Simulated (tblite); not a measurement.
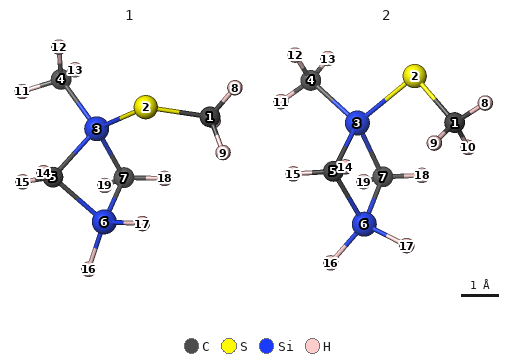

Two geometries of C₄H₁₂SSi₂, drawn at one scale. One is the start of a relaxation, the other its converged end. A ball-and-stick model, seen at a tilt.

Theory: tblite 0.8.0, GFN2-xTB geometry optimisation, gas phase. 

**Which one is relaxed?**

Structure 2 is the relaxed one. The largest move after the best rigid fit is that of H9, 1.38 Å. Largest moves by element: H 1.38 Å, S 1.29 Å, C 0.75 Å, Si 0.29 Å. Among the contacts that change: Si3–C7 1.851 → 1.924 Å, S2–Si3 2.102 → 2.165 Å, Si3–C5 1.885 → 1.924 Å, C5–Si6 1.880 → 1.918 Å. Among the angles between lasting bonds that change: C1–S2–Si3 113.2° → 100.1°, H14–C5–H15 118.4° → 106.3°, S2–Si3–C4 117.6° → 106.4°. Groups turn about S2–Si3 by about 75°, C1–S2 by about 40°, Si3–C4 by about 35°. The energy falls by 87.8 kJ/mol in 160 geometry steps.

Cost: the GFN2-xTB geometry optimisation behind this (19 atoms in its input) took 4.8 s on one thread of Intel Xeon at 2.5 GHz, with a peak memory of 0.18 GiB. The host was shared with other jobs.
